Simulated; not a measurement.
# H$_{3}$IOSSi (SMILES O[SiH](S)I): what the fields show

The calculation's input:

```
crystal:
  periodic: [false, false, false]
  atoms:
    - {symbol: O, position_ang: [0.342070, 1.649093, -0.240278]}
    - {symbol: Si, position_ang: [0.259155, 0.124387, 0.331246]}
    - {symbol: S, position_ang: [0.489026, -1.224007, -1.300808]}
    - {symbol: I, position_ang: [-1.862344, -0.339587, 1.461389]}
    - {symbol: H, position_ang: [-0.277685, 1.904951, -0.927072]}
    - {symbol: H, position_ang: [1.324173, 0.023802, 1.344391]}
    - {symbol: H, position_ang: [-0.213195, -2.206741, -0.714567]}
basis:
  gaussian: {orbitals: def2-TZVPP}
hamiltonian: {xc: pbe0, dispersion: d4}
output: {orbitals: {seedname: orbitals}}
```

Run with:

```sh
dft run in.yaml --threads 4 --pin off --events-out ev --progress --plain --max-ram 10444MiB
```

Geometry: PBE0-D4/def2-TZVP; core potentials replace the inner electrons of I.

Computed with an electronic-structure code, RKS PBE0-D4/def2-TZVPP.

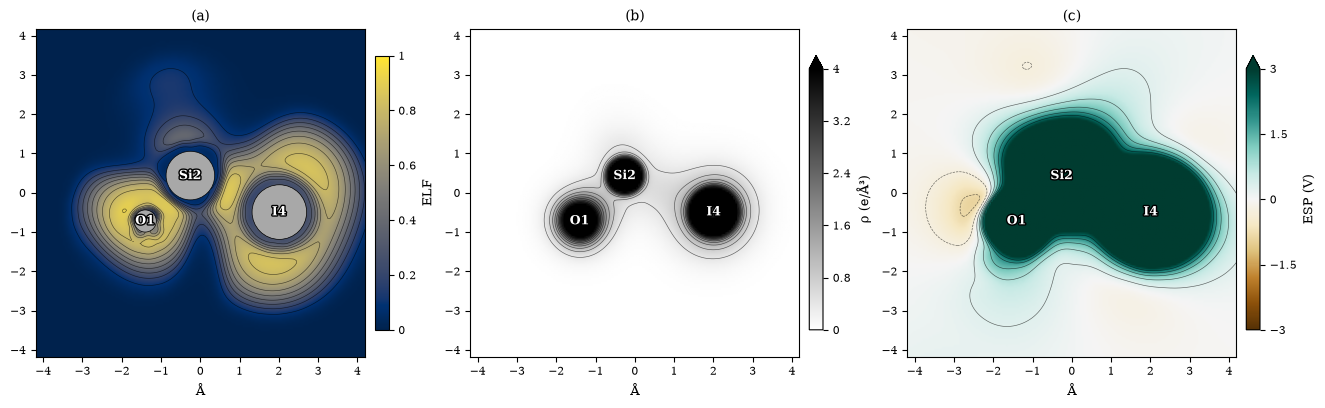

Figure 1. (a) electron localisation function; (b) electron density; (c) electrostatic potential on the plane of atoms O1, Si2 and I4. Grey discs cover the atomic cores in the ELF map.

### Interpret the plot.

- The plane passes through O, Si and I nuclei.
- Si–O (1.63 Å): ρ at the midpoint is about 1.2 e/Å³; the ELF peaks at about 0.85 between the atoms, as expected for a shared but strongly polarised pair.
- Si–I (2.45 Å): ρ is about 0.65 e/Å³ halfway, with its minimum of 0.55 e/Å³ about 0.8 Å from Si; the ELF peaks at about 0.85 between the atoms: a covalent bond.
- The ELF also peaks beside I4 and O1, away from the bonds: lone-pair regions.
- In this plane, outside the dense part of the molecule, the potential is most negative (−0.9 V) near O1.

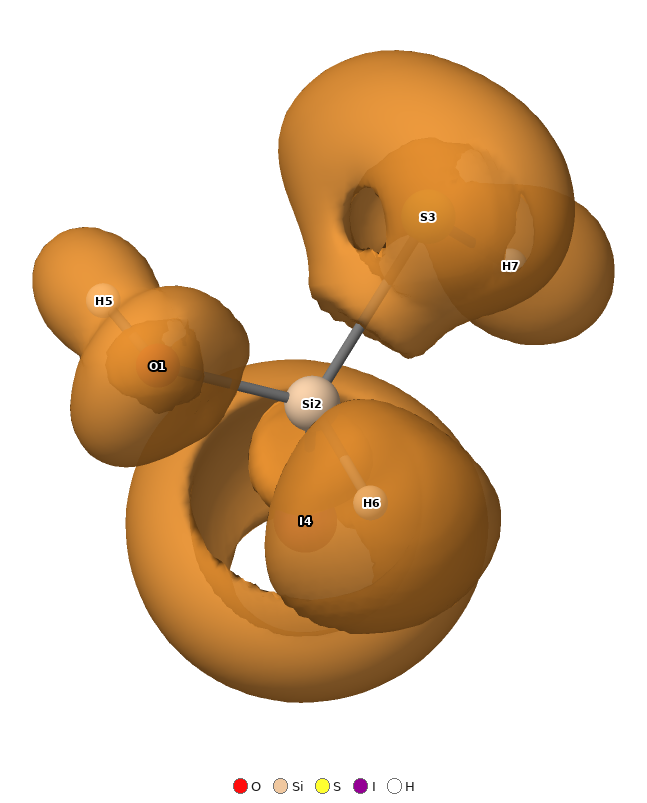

Figure 2. Isosurface of the ELF at 0.75 (orange), seen at a tilt. Only the valence region is drawn (cores and ρ < 0.01 e/Å³ removed).

### What do the ELF domains correspond to?

The surface consists of one region between bonded I–Si atoms (shared pairs), one region around a hydrogen nucleus, one ring or bowl of non-bonding electrons around I, one joined region spread over several atoms (H, O), in which their bonds and any lone pairs are merged and one joined region spread over several atoms (H, S), in which their bonds and any lone pairs are merged. Profiles from the grid: Si–S (2.13 Å): the ELF peaks at about 0.90 between the atoms (localised, covalent bonding).

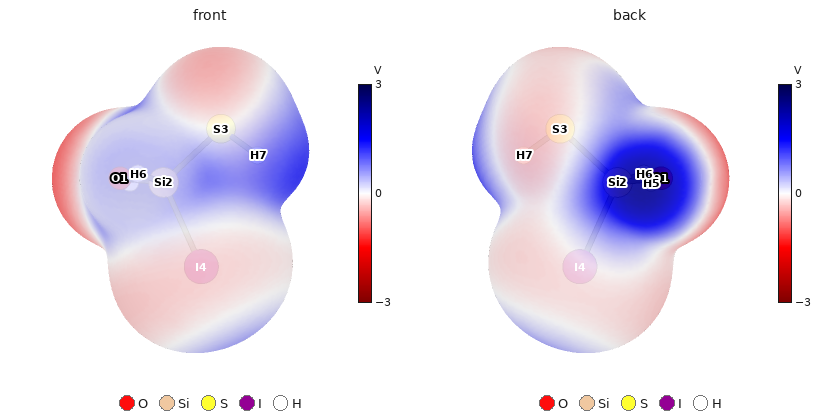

Figure 3. The molecular electrostatic potential painted on the density surface at 0.001 e/bohr³, seen from the front and from behind; red is negative and blue positive.

### Which sites attract a positive test charge, and which a negative one?

A positive charge is drawn to the negative regions and a negative charge to the positive ones. The most negative region (about −0.8 V) lies over O1, the most positive (about +2.3 V) over H5. I4 shows a σ-hole: about +0.5 V at the tip opposite its bond, against about −0.2 V on its flanks.

Cost: the PBE0-D4/def2-TZVPP single point behind this (7 atoms in its input) needed 1.8 s on 4 threads of Intel Xeon Platinum 8488C. The host was shared with other jobs. The program was a development build.
